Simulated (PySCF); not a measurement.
**P$_{2}$H$_{4}$: single-point calculation**

P$_{2}$H$_{4}$, SMILES PP, computed with PBE0/def2-TZVPP, RKS, dispersion D4 (PySCF 2.14.0).

The geometry was optimised with PBE0-D4/def2-TZVP.

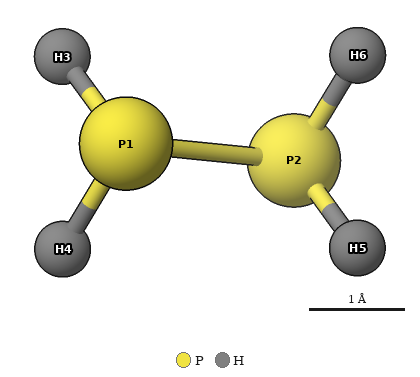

*The structure (ball-and-stick view, seen on its broad side; atoms are numbered from 1 in the order of the input).*

Bond lengths as drawn: H–P 1.42 Å and P–P 2.23 Å.

## The input (run.py)
```python
# PP
from pyscf import gto, dft

mol = gto.M(
    atom='''
P      0.641634    -1.962522    -0.151928
P     -0.697849     2.015372     0.158300
H     -0.996177    -2.844153     1.787607
H     -1.136122    -2.589142    -2.067139
H      0.932155     2.893371    -1.789427
H      1.087295     2.647070     2.065061
''',
    basis='def2-tzvpp',
    max_memory=1860,
    spin=0,
    verbose=3,
    unit='bohr',
)

mf = dft.RKS(mol, xc='pbe0')
mf.conv_tol = 1e-10
mf.grids.level = 5
mf.disp = 'd4'
mf.kernel()
if not mf.converged:
    mf = mf.newton().run(mf.mo_coeff, mf.mo_occ)

etot = mf.e_tot
print(f'total energy: {etot:.8f} hartree')
```

Command:
```bash
OMP_NUM_THREADS=1 python run.py
```

## Output
```
converged SCF energy = -684.861001681864
total energy: -684.86100168 hartree
```

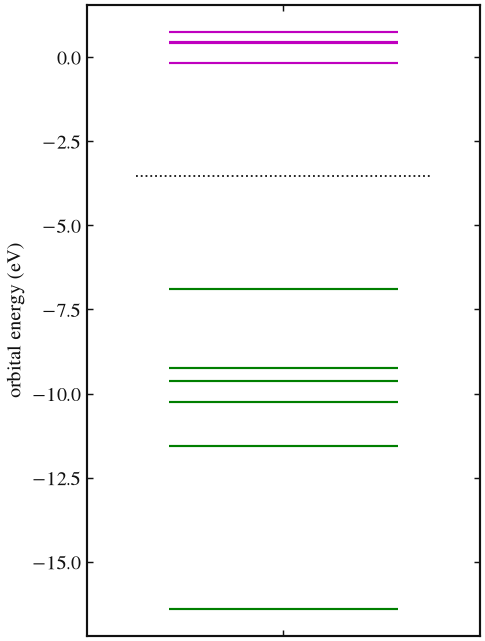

*Orbital energies near the frontier; the dotted line parts filled from empty levels, and levels within 0.02 eV of each other stand side by side.*

Highest filled −6.89 eV, lowest empty −0.18 eV, 6.71 eV apart.

## Results in brief

- outcome: converged
- total energy: −684.861002 hartree
- dispersion energy: −0.003296 hartree
- basis functions: 140
- HOMO: −6.89 eV
- LUMO: −0.18 eV
- dipole moment: 0.00 D
- hardware: 1 thread of Arm Neoverse V1, 24 GiB of memory available, shared host
- wall time: 20 s
- peak memory: 0.87 GiB
